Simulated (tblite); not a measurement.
Run report: CH$_{7}$FSSi$_{2}$, calculation of the molecule and its ions

- system: CH$_{7}$FSSi$_{2}$, SMILES F[SiH2]SC[SiH3]
- method: GFN2-xTB, R-SCC (tblite 0.8.0)

The geometry was optimised with GFN2-xTB.

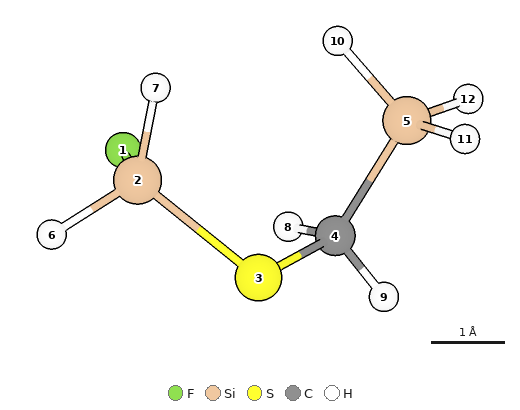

**Figure 1.** The structure as given in the input (ball-and-stick view, seen at a tilt; atoms are numbered from 1 in the order of the input). Bond lengths as drawn: C–H 1.09 Å, C–S 1.84 Å, C–Si 1.90 Å, F–Si 1.61 Å, H–Si 1.44 to 1.46 Å and S–Si 2.13 Å.

### The input (run.py)
```python
import json
import numpy as np
from tblite.interface import Calculator
from tblite.interface import symbols_to_numbers

symbols = list(map(str, np.loadtxt("start.xyz", skiprows=2, usecols=0, dtype=str, ndmin=1)))
numbers = np.array(symbols_to_numbers(symbols))
positions = np.loadtxt("start.xyz", skiprows=2, usecols=(1, 2, 3), ndmin=2) / 0.529177210903

def run(charge, uhf):
    calc = Calculator("GFN2-xTB", numbers, positions, charge=charge, uhf=uhf)
    calc.set("verbosity", 0)
    return calc.singlepoint()

states = [[0, 0], [1, 1], [-1, 1]]  # charge, unpaired electrons
runs = [run(q, n) for q, n in states]
e = np.array([x.get('energy') for x in runs])
for (q, n), x in zip(states, e):
    print(f"charge {q:+d}, {n} unpaired: E = {x:.8f} Eh, relative {(x - e[0]) * 27.211386:.4f} eV")
ip, ea = (e[1] - e[0]) * 27.211386, (e[0] - e[2]) * 27.211386
print(f"vertical IP {ip:.4f} eV, vertical EA {ea:.4f} eV (differences of total energies, no empirical shift)")
print(f"chemical potential {-(ip + ea) / 2:.4f} eV, hardness {ip - ea:.4f} eV")
q0, qp, qm = (x.get("charges") for x in runs)
print("condensed Fukui functions   f-      f+")
for i, s in enumerate(symbols):
    print(f"{s:<2}{i + 1:<3} {qp[i] - q0[i]:24.4f} {q0[i] - qm[i]:7.4f}")
out = {k: np.asarray(runs[0].get(k)).tolist() for k in ("energy", "gradient", "charges", "dipole", "orbital-energies", "orbital-occupations")}
out.update(symbols=symbols, positions=(positions * 0.529177210903).tolist(), state_energies=e.tolist(), state_charges=[x.get("charges").tolist() for x in runs])
json.dump(out, open("results.json", "w"))
```

### File start.xyz
```
12
start geometry
F     -0.912928     2.198398    -0.100215
Si    -0.027475     1.779963     1.177558
S     -0.430144    -0.270240     1.593739
C     -0.799924    -0.943315    -0.074553
Si     0.767787    -1.247148    -1.111604
H     -0.520731     2.550271     2.295681
H      1.336039     2.014941     0.743195
H     -1.496287    -0.261093    -0.556555
H     -1.328018    -1.873866     0.123367
H      1.426614     0.038013    -1.353662
H      1.652917    -2.137768    -0.364459
H      0.332150    -1.848176    -2.372482
```

Run on 1 thread of Intel Xeon (Granite Rapids), 64 GiB of memory available, shared host.

Launch command:
```bash
python run.py
```

### The program's output
```
charge +0, 0 unpaired: E = -17.22932137 Eh, relative 0.0000 eV
charge +1, 1 unpaired: E = -16.75508776 Eh, relative 12.9046 eV
charge -1, 1 unpaired: E = -17.35517786 Eh, relative -3.4247 eV
vertical IP 12.9046 eV, vertical EA 3.4247 eV (differences of total energies, no empirical shift)
chemical potential -8.1646 eV, hardness 9.4798 eV
condensed Fukui functions   f-      f+
F 1                     0.0510  0.0497
Si2                     0.0154  0.0872
S 3                     0.4046  0.2713
C 4                    -0.0288 -0.0190
Si5                     0.0479  0.0933
H 6                     0.0846  0.0814
H 7                     0.0831  0.0797
H 8                     0.0759  0.0706
H 9                     0.0686  0.0753
H 10                    0.0557  0.0582
H 11                    0.0520  0.0665
H 12                    0.0899  0.0858
```

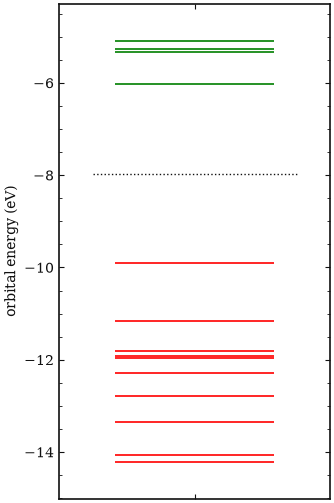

**Figure 2.** Orbital energies near the frontier; the dotted line parts filled from empty levels, and levels within 0.02 eV of each other stand side by side. Highest filled −9.91 eV, lowest empty −6.03 eV, 3.88 eV apart.

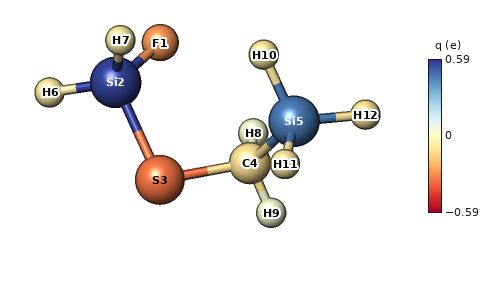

**Figure 3.** Mulliken charges, as the colour of each atom (ball-and-stick view, seen at a tilt; atoms are numbered from 1 in the order of the input). By element: F −0.27, Si +0.45 to +0.56, S −0.33, C −0.10 and H −0.09 to +0.04 e.

### Results in brief

- outcome: converged
- total energy: −17.229321 hartree
- basis functions: 42
- largest force: 0.004 eV/Å
- HOMO: −9.91 eV
- LUMO: −6.03 eV
- dipole moment: 1.52 D
- peak memory: 0.11 GiB

The tblite run behind this (12 atoms in its input) took 0.12 s on one thread of Intel Xeon 6975P-C (Granite Rapids). The machine was shared with other jobs.
